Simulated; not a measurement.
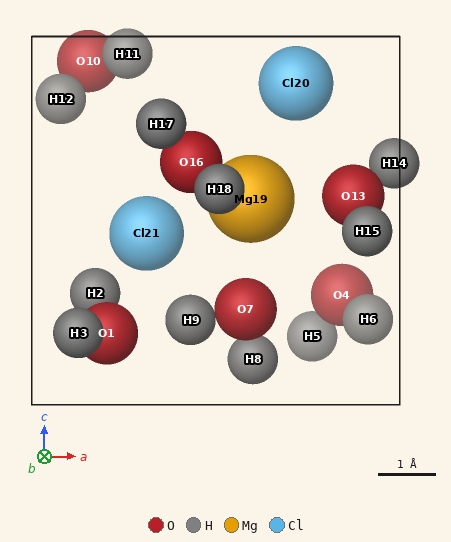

The structure as given in the input (spheres-only view of the cell of the calculation, along the b axis; atoms are numbered from 1 in the order of the input).

## Molecular dynamics, with input and output: MgH$_{12}$Cl$_{2}$O$_{6}$ (part 1 of 3)

- system: MgH$_{12}$Cl$_{2}$O$_{6}$ (disordered cell, 21 atoms in the cell)
- method: DFT r2SCAN-D3(BJ), scalar-relativistic, plane waves, PAW, no spin polarisation

One setting was made poor on purpose. It belongs to a series of runs on one base structure; here: dynamics from the last frame of the run before. Figures and captions count atoms from 1; the log counts them from 0 in places.

Log:
```
Warning: md: disabling space-group detection — thermal motion breaks the input geometry's symmetry, so no spatial operation reduces the k-mesh or symmetrises the density; time reversal is kept, so that k and −k are solved as one point where they differ and the mesh holds both, and exact exchange and, on two spinor components, a DFT+U term hold to it where the run has them: on two components no moment then forms, and a state that bears one, which a typed moment (crystal.atoms[].spin; refused beside efield: under a hybrid functional) reaches, can lie lower, under hf by electronvolts; crystal.symmetry.detect: false (a key that needs symmetry detection or time reversal refuses this as the deck is read) with time_reversal: false beside it drops time reversal too
Warning: the engine holds no damping parameters fitted to this dispersion correction and functional, so the run takes those fitted to r2scan beside the three-body term, which d3bj leaves out (hamiltonian.dispersion, under Limitations)
settings of this run that can trade accuracy for cost: accuracy: low. Do not mix this run's numbers with those of runs without the same settings; the input reference describes each key
Engine: dft, aarch64-unknown-linux-gnu
Pseudopotentials: kind: paw
Pseudopotential: O, paw, valence charge 6, recommended cutoff 500 eV (meta_gga), O.paw
Pseudopotential: H, paw, valence charge 1, recommended cutoff 500 eV (meta_gga), H.paw
Pseudopotential: Mg, paw, valence charge 10, recommended cutoff 500 eV (meta_gga), Mg.paw
Pseudopotential: Cl, paw, valence charge 7, recommended cutoff 500 eV (meta_gga), Cl.paw
Functional definition: r2SCAN
  parameter k0 = 0.174
  parameter k1 = 0.065
  parameter a1 = 4.9479
  exchange = r2scan_x(k0 = k0, k1 = k1, a1 = a1)
  correlation = r2scan_c
Crystal: 21 atoms, lattice volume = 270.600 Å³
Basis set: ecut = 500 eV, 6931 PW (Γ), exchange–correlation on 144×144×144 points (27 copies of the dense FFT grid, shifted against one another)
Bands: 57, of which v1, the nominal top of the filled ones, is band 36 counted from 1 (35 counted from 0)
Symmetry: 1 space group operations
k-points: 1
Non-local potential: O, projectors of the file, l = 0: 2, l = 1: 2, l = 2: 1
Non-local potential: H, projectors of the file, l = 0: 2, l = 1: 1
Non-local potential: Mg, projectors of the file, l = 0: 3, l = 1: 2, l = 2: 1
Non-local potential: Cl, projectors of the file, l = 0: 2, l = 1: 2, l = 2: 2
PAW form: soft (Blöchl's): semilocal exchange-correlation on the pseudo side does not see the compensation charge
PAW frozen core: O, regenerated for the run's functional (the file was generated under x = pbe(κ = 0.804, μ = 0.2195149727645171), c = pbe(β = 0.06672455060314922))
PAW frozen core: Mg, regenerated for the run's functional (the file was generated under x = pbe(κ = 0.804, μ = 0.2195149727645171), c = pbe(β = 0.06672455060314922))
PAW frozen core: Cl, regenerated for the run's functional (the file was generated under x = pbe(κ = 0.804, μ = 0.2195149727645171), c = pbe(β = 0.06672455060314922))
PAW one-centre angular grid: O, 302 points (default); XC on 160 Gauss nodes
PAW one-centre angular grid: H, 302 points (default); XC on 160 Gauss nodes
PAW one-centre angular grid: Mg, 302 points (default); XC on 224 Gauss nodes
PAW one-centre angular grid: Cl, 302 points (default); XC on 160 Gauss nodes
Initial density: superposition of atomic densities (neutral atoms: chi_scale 0, normalization atom), corrected by the library's trained network
Initial wavefunctions: pseudopotential atomic-orbital guess
Functional: x = r2scan, c = r2scan; τ floored in thin density (d = 2e-4 eV/Å³)
SCF iter   1: F=-7704.737919 eV  HF=-7705.055095 eV  |F-HF|=3.17e-1  |Δ(HF+E_count)|=         —  Δρ=5.39e-3  dr2=5.79e-2  dr2_τ=9.11e-1  ethr=1.77e-3  ⟨swp⟩=6.0  Hψ=260  notcnv=0  defer=11
preconditioner: auto → Resta (q_TF=auto, 2.188 Å⁻¹)  ε∞=2.3  [insulator: Δε(μ)=4.495 eV  Ē_g=14.334 eV  σ=0.050 eV  W_gap=1.00  n_scr=56 (ndim 8)  ℏωp=16.3 eV  f_vac=0.249  D(μ)=0.00/eV (n_scr^D=0)  ε∞_Penn≈2.3]
SCF iter   2: F=-7704.762606 eV  HF=-7704.766827 eV  |F-HF|=4.22e-3  |Δ(HF+E_count)|=   2.88e-1  Δρ=3.11e-3  dr2=1.19e-2  dr2_τ=1.72e-3  ethr=8.04e-5  ⟨swp⟩=3.0  Hψ=113  notcnv=0  defer=17
SCF iter   3: F=-7704.762945 eV  HF=-7704.761626 eV  |F-HF|=1.32e-3  |Δ(HF+E_count)|=   5.20e-3  Δρ=9.98e-4  dr2=2.53e-3  dr2_τ=3.13e-4  ethr=1.65e-5  ⟨swp⟩=2.0  Hψ=69  notcnv=0  defer=1
automatic band count: iteration 3 solves 41 bands in place of 57: the levels show a gap, and the empty bands left out lie too high to hold charge; the band table lists the bands solved (type scf.n_extra_bands for more)
SCF iter   4: F=-7704.763600 eV  HF=-7704.763530 eV  |F-HF|=6.99e-5  |Δ(HF+E_count)|=   1.90e-3  Δρ=1.95e-4  dr2=8.45e-5  dr2_τ=1.09e-5  ethr=3.51e-6  ⟨swp⟩=2.0  Hψ=66  notcnv=0  defer=1
SCF iter   5: F=-7704.763623 eV  HF=-7704.763608 eV  |F-HF|=1.53e-5  |Δ(HF+E_count)|=   7.72e-5  Δρ=7.63e-5  dr2=1.49e-5  dr2_τ=1.38e-6  ethr=1.17e-7  ⟨swp⟩=2.0  Hψ=76  notcnv=0  defer=1
SCF iter   6: F=-7704.763627 eV  HF=-7704.763626 eV  |F-HF|=5.67e-7  |Δ(HF+E_count)|=   1.88e-5  Δρ=3.46e-5  dr2=2.87e-6  dr2_τ=3.64e-7  ethr=2.08e-8  ⟨swp⟩=2.0  Hψ=69  notcnv=0  defer=1
SCF iter   7: F=-7704.763628 eV  HF=-7704.763628 eV  |F-HF|=1.84e-7  |Δ(HF+E_count)|=   1.46e-6  Δρ=1.16e-5  dr2=3.21e-7  dr2_τ=3.86e-8  ethr=3.98e-9  ⟨swp⟩=2.0  Hψ=69  notcnv=0  defer=1
SCF iter   8: F=-7704.763628 eV  HF=-7704.763628 eV  |F-HF|=3.93e-8  |Δ(HF+E_count)|=   2.60e-7  Δρ=2.65e-6  dr2=2.87e-8  dr2_τ=2.84e-9  ethr=4.47e-10  ⟨swp⟩=2.0  Hψ=69  notcnv=0  defer=1
SCF iter   9: F=-7704.763628 eV  HF=-7704.763628 eV  |F-HF|=1.81e-9  |Δ(HF+E_count)|=   4.43e-8  Δρ=1.23e-6  dr2=3.31e-9  dr2_τ=4.23e-10  ethr=2.92e-11  ⟨swp⟩=5.0  Hψ=171  notcnv=0
SCF 1 converged in 9 iterations: F = -7704.763628 eV  dr2 = 3.31e-9
  greatest PAW one-centre occupation: 1.000 electrons in one spin orbital (limit 2), on the Mg atom at site 18 (counted from 0), in its partial waves of l = 0
md step     0: t =     0.00 fs  T =   285.7 K  F+E_penalty+E_count = -7704.76362810 eV  E_kin = 0.775560 eV  (9 SCF iters)
Initial density: handed on by an earlier stage of this run
Initial wavefunctions: those handed on with the density
iter 1 solved again at ethr=6.23e-6 eV; its pass at ethr=3.10e-3 eV (dr2=4.48e-3 eV) is discarded
SCF iter   1: F=-7704.709597 eV  HF=-7704.709310 eV  |F-HF|=2.87e-4  |Δ(HF+E_count)|=         —  Δρ=1.89e-3  dr2=4.37e-3  dr2_τ=4.87e-3  ethr=6.23e-6  ⟨swp⟩=3.0  Hψ=219  notcnv=0
automatic band count: iteration 1 solves 41 bands in place of 57: the levels show a gap, and the empty bands left out lie too high to hold charge; the band table lists the bands solved (type scf.n_extra_bands for more)
preconditioner: auto → Resta (q_TF=auto, 2.188 Å⁻¹)  ε∞=3.0  [insulator: Δε(μ)=4.532 eV  Ē_g=11.575 eV  σ=0.050 eV  W_gap=1.00  n_scr=56 (ndim 8)  ℏωp=16.3 eV  f_vac=0.256  D(μ)=0.00/eV (n_scr^D=0)  ε∞_Penn≈3.0]
SCF iter   2: F=-7704.711085 eV  HF=-7704.710831 eV  |F-HF|=2.54e-4  |Δ(HF+E_count)|=   1.52e-3  Δρ=8.57e-4  dr2=7.11e-4  dr2_τ=1.43e-4  ethr=6.06e-6  ⟨swp⟩=2.0  Hψ=80  notcnv=0
SCF iter   3: F=-7704.711180 eV  HF=-7704.711126 eV  |F-HF|=5.46e-5  |Δ(HF+E_count)|=   2.95e-4  Δρ=2.91e-4  dr2=1.10e-4  dr2_τ=1.94e-5  ethr=9.88e-7  ⟨swp⟩=2.0  Hψ=71  notcnv=0
SCF iter   4: F=-7704.711211 eV  HF=-7704.711204 eV  |F-HF|=6.86e-6  |Δ(HF+E_count)|=   7.81e-5  Δρ=4.95e-5  dr2=9.02e-6  dr2_τ=3.65e-7  ethr=1.53e-7  ⟨swp⟩=2.0  Hψ=69  notcnv=0
SCF iter   5: F=-7704.711202 eV  HF=-7704.711202 eV  |F-HF|=2.28e-7  |Δ(HF+E_count)|=   1.81e-6  Δρ=2.59e-5  dr2=1.46e-6  dr2_τ=1.90e-7  ethr=1.25e-8  ⟨swp⟩=2.0  Hψ=73  notcnv=0
[...]
md step     1: t =     0.50 fs  T =   287.2 K  F+E_penalty+E_count = -7704.71120222 eV  E_kin = 0.779573 eV  (7 SCF iters)
[... from here on the SCF iterations and repeated set-up lines of each step are left out, up to the last step ...]
md step     2: t =     1.00 fs  T =   222.6 K  F+E_penalty+E_count = -7704.67754288 eV  E_kin = 0.604359 eV  (7 SCF iters)
md step     3: t =     1.50 fs  T =   261.4 K  F+E_penalty+E_count = -7704.67594260 eV  E_kin = 0.709571 eV  (8 SCF iters)
md step     4: t =     2.00 fs  T =   300.1 K  F+E_penalty+E_count = -7704.69572517 eV  E_kin = 0.814517 eV  (8 SCF iters)
md step     5: t =     2.50 fs  T =   336.2 K  F+E_penalty+E_count = -7704.71759973 eV  E_kin = 0.912682 eV  (7 SCF iters)
md step     6: t =     3.00 fs  T =   271.8 K  F+E_penalty+E_count = -7704.73218436 eV  E_kin = 0.737747 eV  (7 SCF iters)
md step     7: t =     3.50 fs  T =   253.1 K  F+E_penalty+E_count = -7704.74675180 eV  E_kin = 0.686952 eV  (7 SCF iters)
md step     8: t =     4.00 fs  T =   289.2 K  F+E_penalty+E_count = -7704.75976246 eV  E_kin = 0.785077 eV  (7 SCF iters)
md step     9: t =     4.50 fs  T =   312.6 K  F+E_penalty+E_count = -7704.76584810 eV  E_kin = 0.848466 eV  (8 SCF iters)
md step    10: t =     5.00 fs  T =   251.4 K  F+E_penalty+E_count = -7704.75797148 eV  E_kin = 0.682400 eV  (8 SCF iters)
md step    11: t =     5.50 fs  T =   225.4 K  F+E_penalty+E_count = -7704.74072815 eV  E_kin = 0.611953 eV  (7 SCF iters)
md step    12: t =     6.00 fs  T =   257.0 K  F+E_penalty+E_count = -7704.73093435 eV  E_kin = 0.697503 eV  (7 SCF iters)
md step    13: t =     6.50 fs  T =   293.6 K  F+E_penalty+E_count = -7704.72867858 eV  E_kin = 0.796945 eV  (7 SCF iters)
md step    14: t =     7.00 fs  T =   355.6 K  F+E_penalty+E_count = -7704.72280572 eV  E_kin = 0.965182 eV  (7 SCF iters)
md step    15: t =     7.50 fs  T =   289.7 K  F+E_penalty+E_count = -7704.72015084 eV  E_kin = 0.786443 eV  (7 SCF iters)
md step    16: t =     8.00 fs  T =   247.9 K  F+E_penalty+E_count = -7704.71768752 eV  E_kin = 0.672821 eV  (7 SCF iters)
md step    17: t =     8.50 fs  T =   253.4 K  F+E_penalty+E_count = -7704.72418158 eV  E_kin = 0.687885 eV  (7 SCF iters)
md step    18: t =     9.00 fs  T =   359.2 K  F+E_penalty+E_count = -7704.74129763 eV  E_kin = 0.974907 eV  (7 SCF iters)
md step    19: t =     9.50 fs  T =   380.8 K  F+E_penalty+E_count = -7704.74681594 eV  E_kin = 1.033774 eV  (7 SCF iters)
md step    20: t =    10.00 fs  T =   410.1 K  F+E_penalty+E_count = -7704.73346255 eV  E_kin = 1.113299 eV  (8 SCF iters)
md step    21: t =    10.50 fs  T =   273.7 K  F+E_penalty+E_count = -7704.70789834 eV  E_kin = 0.742824 eV  (7 SCF iters)
md step    22: t =    11.00 fs  T =   362.3 K  F+E_penalty+E_count = -7704.70077152 eV  E_kin = 0.983363 eV  (7 SCF iters)
md step    23: t =    11.50 fs  T =   329.3 K  F+E_penalty+E_count = -7704.72106521 eV  E_kin = 0.893912 eV  (7 SCF iters)
md step    24: t =    12.00 fs  T =   410.8 K  F+E_penalty+E_count = -7704.76398913 eV  E_kin = 1.115009 eV  (7 SCF iters)
md step    25: t =    12.50 fs  T =   457.9 K  F+E_penalty+E_count = -7704.79783378 eV  E_kin = 1.242973 eV  (7 SCF iters)
md step    26: t =    13.00 fs  T =   332.5 K  F+E_penalty+E_count = -7704.79136118 eV  E_kin = 0.902640 eV  (7 SCF iters)
md step    27: t =    13.50 fs  T =   339.2 K  F+E_penalty+E_count = -7704.75103510 eV  E_kin = 0.920651 eV  (7 SCF iters)
md step    28: t =    14.00 fs  T =   291.2 K  F+E_penalty+E_count = -7704.74884801 eV  E_kin = 0.790542 eV  (7 SCF iters)
md step    29: t =    14.50 fs  T =   320.4 K  F+E_penalty+E_count = -7704.80951672 eV  E_kin = 0.869672 eV  (7 SCF iters)
md step    30: t =    15.00 fs  T =   357.6 K  F+E_penalty+E_count = -7704.87120942 eV  E_kin = 0.970815 eV  (7 SCF iters)
md step    31: t =    15.50 fs  T =   370.3 K  F+E_penalty+E_count = -7704.91117633 eV  E_kin = 1.005144 eV  (7 SCF iters)
md step    32: t =    16.00 fs  T =   360.1 K  F+E_penalty+E_count = -7704.92571035 eV  E_kin = 0.977430 eV  (7 SCF iters)
md step    33: t =    16.50 fs  T =   393.1 K  F+E_penalty+E_count = -7704.93082809 eV  E_kin = 1.066989 eV  (7 SCF iters)
md step    34: t =    17.00 fs  T =   362.3 K  F+E_penalty+E_count = -7704.93335317 eV  E_kin = 0.983416 eV  (7 SCF iters)
md step    35: t =    17.50 fs  T =   330.1 K  F+E_penalty+E_count = -7704.92994316 eV  E_kin = 0.896139 eV  (7 SCF iters)
md step    36: t =    18.00 fs  T =   214.3 K  F+E_penalty+E_count = -7704.89963188 eV  E_kin = 0.581625 eV  (6 SCF iters)
md step    37: t =    18.50 fs  T =   241.3 K  F+E_penalty+E_count = -7704.87336141 eV  E_kin = 0.654925 eV  (7 SCF iters)
md step    38: t =    19.00 fs  T =   303.1 K  F+E_penalty+E_count = -7704.87398654 eV  E_kin = 0.822690 eV  (7 SCF iters)
md step    39: t =    19.50 fs  T =   241.8 K  F+E_penalty+E_count = -7704.89263933 eV  E_kin = 0.656380 eV  (7 SCF iters)
md step    40: t =    20.00 fs  T =   291.5 K  F+E_penalty+E_count = -7704.89524858 eV  E_kin = 0.791186 eV  (7 SCF iters)
md step    41: t =    20.50 fs  T =   293.9 K  F+E_penalty+E_count = -7704.87790722 eV  E_kin = 0.797718 eV  (7 SCF iters)
md step    42: t =    21.00 fs  T =   270.5 K  F+E_penalty+E_count = -7704.85951878 eV  E_kin = 0.734394 eV  (7 SCF iters)
md step    43: t =    21.50 fs  T =   286.7 K  F+E_penalty+E_count = -7704.84803007 eV  E_kin = 0.778244 eV  (7 SCF iters)
md step    44: t =    22.00 fs  T =   357.9 K  F+E_penalty+E_count = -7704.83027857 eV  E_kin = 0.971541 eV  (7 SCF iters)
md step    45: t =    22.50 fs  T =   356.8 K  F+E_penalty+E_count = -7704.79658656 eV  E_kin = 0.968496 eV  (7 SCF iters)
md step    46: t =    23.00 fs  T =   272.6 K  F+E_penalty+E_count = -7704.73888998 eV  E_kin = 0.739924 eV  (6 SCF iters)
md step    47: t =    23.50 fs  T =   265.2 K  F+E_penalty+E_count = -7704.65238168 eV  E_kin = 0.719839 eV  (7 SCF iters)
md step    48: t =    24.00 fs  T =   190.5 K  F+E_penalty+E_count = -7704.58519139 eV  E_kin = 0.517187 eV  (7 SCF iters)
md step    49: t =    24.50 fs  T =   246.3 K  F+E_penalty+E_count = -7704.60187615 eV  E_kin = 0.668684 eV  (7 SCF iters)
md step    50: t =    25.00 fs  T =   221.6 K  F+E_penalty+E_count = -7704.67027500 eV  E_kin = 0.601532 eV  (8 SCF iters)
md step    51: t =    25.50 fs  T =   200.2 K  F+E_penalty+E_count = -7704.74544868 eV  E_kin = 0.543560 eV  (7 SCF iters)
md step    52: t =    26.00 fs  T =   268.3 K  F+E_penalty+E_count = -7704.80728406 eV  E_kin = 0.728267 eV  (7 SCF iters)
md step    53: t =    26.50 fs  T =   273.8 K  F+E_penalty+E_count = -7704.84233534 eV  E_kin = 0.743161 eV  (7 SCF iters)
md step    54: t =    27.00 fs  T =   300.1 K  F+E_penalty+E_count = -7704.84598396 eV  E_kin = 0.814709 eV  (7 SCF iters)
md step    55: t =    27.50 fs  T =   247.8 K  F+E_penalty+E_count = -7704.83172828 eV  E_kin = 0.672669 eV  (7 SCF iters)
md step    56: t =    28.00 fs  T =   275.7 K  F+E_penalty+E_count = -7704.80496440 eV  E_kin = 0.748259 eV  (7 SCF iters)
md step    57: t =    28.50 fs  T =   251.0 K  F+E_penalty+E_count = -7704.77154992 eV  E_kin = 0.681243 eV  (6 SCF iters)
md step    58: t =    29.00 fs  T =   283.5 K  F+E_penalty+E_count = -7704.73252095 eV  E_kin = 0.769423 eV  (7 SCF iters)
md step    59: t =    29.50 fs  T =   286.4 K  F+E_penalty+E_count = -7704.71884905 eV  E_kin = 0.777476 eV  (7 SCF iters)
md step    60: t =    30.00 fs  T =   271.4 K  F+E_penalty+E_count = -7704.74603685 eV  E_kin = 0.736728 eV  (8 SCF iters)
md step    61: t =    30.50 fs  T =   294.1 K  F+E_penalty+E_count = -7704.80652311 eV  E_kin = 0.798285 eV  (7 SCF iters)
md step    62: t =    31.00 fs  T =   408.4 K  F+E_penalty+E_count = -7704.87572933 eV  E_kin = 1.108543 eV  (7 SCF iters)
md step    63: t =    31.50 fs  T =   442.4 K  F+E_penalty+E_count = -7704.90751407 eV  E_kin = 1.200771 eV  (7 SCF iters)
md step    64: t =    32.00 fs  T =   372.7 K  F+E_penalty+E_count = -7704.90786917 eV  E_kin = 1.011632 eV  (7 SCF iters)
md step    65: t =    32.50 fs  T =   333.6 K  F+E_penalty+E_count = -7704.89718867 eV  E_kin = 0.905615 eV  (7 SCF iters)
md step    66: t =    33.00 fs  T =   303.8 K  F+E_penalty+E_count = -7704.88782111 eV  E_kin = 0.824553 eV  (7 SCF iters)
md step    67: t =    33.50 fs  T =   325.8 K  F+E_penalty+E_count = -7704.90110902 eV  E_kin = 0.884413 eV  (7 SCF iters)
md step    68: t =    34.00 fs  T =   322.2 K  F+E_penalty+E_count = -7704.92282409 eV  E_kin = 0.874550 eV  (7 SCF iters)
md step    69: t =    34.50 fs  T =   349.7 K  F+E_penalty+E_count = -7704.92037801 eV  E_kin = 0.949127 eV  (7 SCF iters)
md step    70: t =    35.00 fs  T =   266.3 K  F+E_penalty+E_count = -7704.90697307 eV  E_kin = 0.722853 eV  (7 SCF iters)
md step    71: t =    35.50 fs  T =   325.7 K  F+E_penalty+E_count = -7704.91981689 eV  E_kin = 0.884050 eV  (7 SCF iters)
md step    72: t =    36.00 fs  T =   354.5 K  F+E_penalty+E_count = -7704.94682938 eV  E_kin = 0.962152 eV  (7 SCF iters)
md step    73: t =    36.50 fs  T =   327.4 K  F+E_penalty+E_count = -7704.95943977 eV  E_kin = 0.888802 eV  (7 SCF iters)
automatic band count: iteration 1 solves 41 bands in place of 57: the levels show a gap, and the empty bands left out lie too high to hold charge; the band table lists the bands solved (type scf.n_extr
[...]
SCF iter   6: F=-7705.105574 eV  HF=-7705.105574 eV  |F-HF|=1.47e-7  |Δ(HF+E_count)|=   3.21e-7  Δρ=8.59e-6  dr2=1.84e-7  dr2_τ=1.38e-8  ethr=3.54e-9  ⟨swp⟩=2.0  Hψ=70  notcnv=0
SCF iter   7: F=-7705.105574 eV  HF=-7705.105574 eV  |F-HF|=1.99e-8  |Δ(HF+E_count)|=   1.66e-7  Δρ=2.45e-6  dr2=1.91e-8  dr2_τ=1.96e-9  ethr=2.92e-11  ⟨swp⟩=4.0  Hψ=191  notcnv=0
SCF 131 converged in 7 iterations: F = -7705.105574 eV  dr2 = 1.91e-8
md step   130: t =    65.00 fs  T =   397.2 K  F+E_penalty+E_count = -7705.10557400 eV  E_kin = 1.078271 eV  (7 SCF iters)
iter 1 solved again at ethr=2.66e-11 eV; its pass at ethr=3.10e-3 eV (dr2=1.92e-8 eV) is discarded
SCF iter   1: F=-7705.105574 eV  HF=-7705.105574 eV  |F-HF|=1.99e-8  |Δ(HF+E_count)|=         —  Δρ=2.45e-6  dr2=1.91e-8  dr2_τ=1.96e-9  ethr=2.66e-11  ⟨swp⟩=6.0  Hψ=268  notcnv=0
preconditioner: auto → Resta (q_TF=auto, 2.188 Å⁻¹)  ε∞=2.3  [insulator: Δε(μ)=4.454 eV  Ē_g=14.365 eV  σ=0.050 eV  W_gap=1.00  n_scr=56 (ndim 8)  ℏωp=16.3 eV  f_vac=0.255  D(μ)=0.00/eV (n_scr^D=0)  ε∞_Penn≈2.3]
SCF iter   2: F=-7705.105574 eV  HF=-7705.105574 eV  |F-HF|=1.16e-8  |Δ(HF+E_count)|=   1.30e-8  Δρ=1.03e-6  dr2=6.17e-9  dr2_τ=2.43e-10  ethr=2.65e-11  ⟨swp⟩=4.0  Hψ=161  notcnv=0
SCF 132 converged in 2 iterations: F = -7705.105574 eV  dr2 = 6.17e-9
```

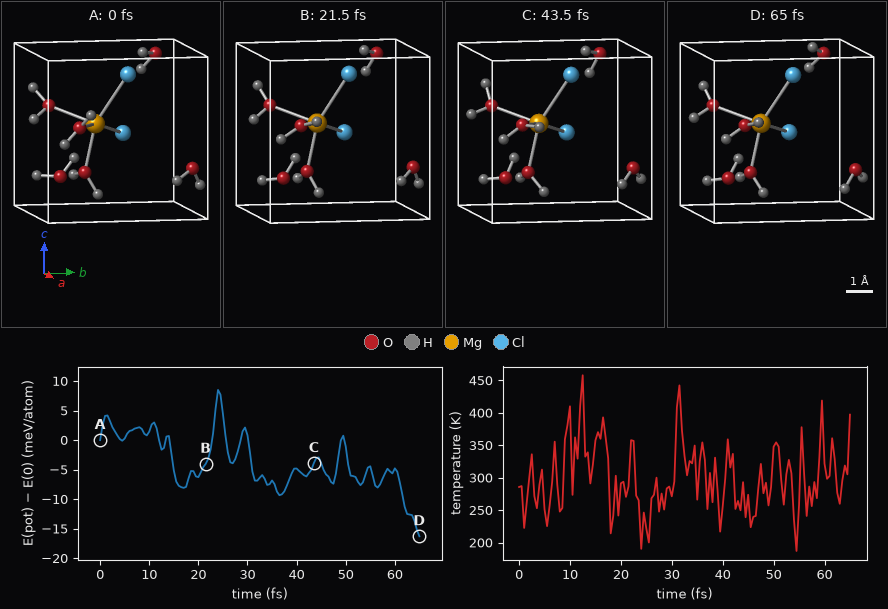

Frames of the molecular dynamics (ball-and-stick, simulation cell, seen slightly off an axis) above the curves, on which the letters mark them. The trajectory kept here has 131 frames over 65 fs. The temperature starts at 286 K, ranges from 187 to 458 K and averages 297 K over the second half. The potential energy ends 16.3 meV/atom below its first value. With the common drift removed, the root-mean-square displacement is 0.22 Å, and H8 has moved furthest (0.38 Å).

```
SCF converged after 2 iterations
Free energy (F): -7705.105574 eV
Harris-Foulkes:  -7705.105574 eV  (|F-HF|=1.16e-8)
Internal energy: -7705.105574 eV  (E = F + TS)
E sigma→0 (E₀):  -7705.105574 eV
Fermi energy:    0.667754 eV
--- Per-component energies (eV) ---
  E_band       = -996.820371
  E_kinetic    = 1624.166355
  E_local      = -6817.570418  (includes V_loc(G=0)·N_el)
  E_nonlocal   = 460.080341
  E_hartree    = 2515.976035
  E_xc         = -778.329555
  E_vxc        = -1095.605730  (∫ρ·V_xc dr)
  E_paw        = -2601.679525  (= ΣΔE_a)
  E_vpaw       = -271.700317  (= ΣTr[D̂ρ^β])
  E_aug_tail   = 0.001289  (compensation charges beyond the density's cutoff)
  E_vtau       = 71.855810  (kinetic-family band-sum trace: ∫τ·v_τ [+ j·A + Jᵃ·Aᵃ] dr)
  E_ewald      = -2106.737544
  E_disp       = -0.521884  (pairwise vdW)
  E_core_change = -0.490667  (= ΣΔE_core)
  E_smearing   = -0.000000  (= −TS)
  E_closure    = 0.000000  (closes the sum)
  Σ components = -7705.105574   (vs F -7705.105574, Δ=0.00e0)
```

Run time: a run of the r2SCAN-D3(BJ) dynamics calculation behind this (21 atoms in its input) took 14 min of wall time on one thread of Arm Neoverse V1. Launch command: `dft run input.yaml --threads 1 --pin off --max-ram 3072MiB --backend cpu --events-out ev --progress --plain --runs-dir out`. The host was shared, so the time is rough. The program was a development build.
